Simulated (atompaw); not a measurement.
**Pseudopotential generation for Ti**

Titanium (Ti, Z = 22), core [Ne], reference valence 3s2 3p6 3d2 4s2 4p0, valence charge 12. Level asked for: PAW (atompaw) potential, LDA (PW92), scalar-relativistic, made with atompaw 4.2.0.5.

## Input
```
Ti 22
LDA-PW scalarrelativistic loggrid 1500 logderivrange -7 5 301
4 4 3 0 0 0
4 1 0
3 2 2
0 0 0
c
c
v
v
c
v
v
v
2
2.20 1.70 1.60 1.15
n
n
y
0.4
n
custom polynom2 7 10 vanderbiltortho besselshape
3 0 troulliermartins
1.55
2.20
1.75
2.20
1.48
2.20
```

The lines that ask for output files, and the closing END, are left off the end of the input.

Hardware: 1 CPU thread, shared host.

Command:
```bash
atompaw < Ti.input > Ti.log
```

## Output
```
 Completed calculations for Ti (AE)

 Exchange-correlation type: LDA, Perdew-Wang correlation

 Radial integration grid is logarithmic
 r0 =   3.7230371E-04 h =   8.1906817E-03   n =      1500 rmax =   8.0000000E+01

 Scalar relativistic calculation

 AEatom converged in  33 iterations
   nz     =  22.00
   delta  =       2.469945265317E-17

 All Electron Orbital energies:
  n  l      occupancy      energy
  1  0      2.0000000E+00 -3.5691377E+02
  2  0      2.0000000E+00 -3.9355911E+01
  3  0      2.0000000E+00 -4.5765700E+00
  4  0      2.0000000E+00 -3.3764006E-01
  2  1      6.0000000E+00 -3.2631242E+01
  3  1      6.0000000E+00 -2.8510215E+00
  4  1      0.0000000E+00 -1.1285562E-01
  3  2      2.0000000E+00 -3.2810977E-01

 Total energy
   Total                    :    -1703.44924618299819

 ---
 Completed calculations for Ti (SC)

 Exchange-correlation type: LDA, Perdew-Wang correlation

 Radial integration grid is logarithmic
 r0 =   3.7230371E-04 h =   8.1906817E-03   n =      1500 rmax =   8.0000000E+01

 Scalar relativistic calculation

 SCatom converged in   1 iterations
   nz     =  22.00
   delta  =       1.639753334581E-17

 Valence Electron Orbital energies:
  n  l      occupancy      energy
   3  0      2.0000000E+00 -4.5765700E+00
   4  0      2.0000000E+00 -3.3764006E-01
   3  1      6.0000000E+00 -2.8510215E+00
   4  1      0.0000000E+00 -1.1285562E-01
   3  2      2.0000000E+00 -3.2810977E-01

 Total energy
   Total                    :    -1703.44924618274376
   Valence                  :     -179.44689823296613

 PAW parameters:
       lmax =            2
         rc =    2.2129898539907571
        irc =         1062
   rc_shape =    1.7026608732139350
    rc_vloc =    1.6077642859252728
    rc_core =    1.1585016943878403
   Vloc: Norm-conserving Troullier-Martins with l= 3;e=   0.0000E+00
   Projector type: improved polynomial pseudization + Vanderbilt ortho.
   Bessel compensation charge shape zeroed at   1.7027E+00

 Number of basis functions     6
 No.   n  nodes  l      Energy         Cp coeff         Occ
  1    3    2    0   -0.4576570E+01  0.2052637E+00  0.2000000E+01
  2    4    3    0   -0.3376401E+00  0.6938981E+01  0.2000000E+01
  3    3    1    1   -0.2851022E+01  0.1634619E+01  0.6000000E+01
  4    4    2    1   -0.1128556E+00  0.5347751E+01  0.0000000E+00
  5    3    0    2   -0.3281098E+00  0.7780126E+01  0.2000000E+01
  6  999    1    2    0.4000000E+00  0.4683086E+00  0.0000000E+00

 Eigenvalues of overlap operator (in the basis of projectors):
    1       -5.07361966E-03
    2        4.84784856E-01
    3        1.11303479E+00
    4        1.73989692E+02
    5        1.21944473E+04
    6        2.55668007E+04

The overlap operator has at least one negative eigenvalue!
It might be not positive definite...
Program is stopping.
This probably means that your projectors are too similar
or that your PAW basis is incomplete.
Advice: try to change your input parameters (f.i. : reference energies).
```

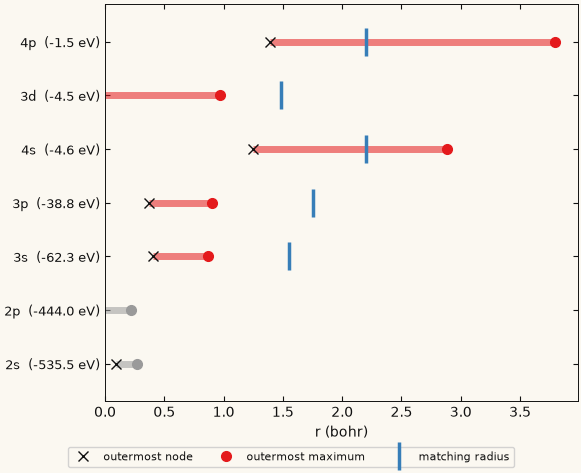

Fig. 1: Outer shells of the all-electron reference atom: each bar runs from the outermost node (or the nucleus) to the outermost maximum of u(r); the tick is the radius chosen for the pseudo-wave. Shells without a tick have no pseudo-wave of their own. Levels, nodes and maxima are from ld1.x, scalar-relativistic.

- Radii against the shells: 3s: 1.55 bohr, outside the maximum; 3p: 1.75 bohr, outside the maximum; 4s: 2.20 bohr, between node and maximum; 3d: 1.48 bohr, outside the maximum; 4p: 2.20 bohr, between node and maximum.

## What the run reported

- outcome: ended with an error
- wall time: 3.3 s

## What went wrong

The generator stopped with the message “atompaw: The overlap operator has at least one negative eigenvalue!”. In words: the overlap operator built from these waves and projectors is not positive definite.
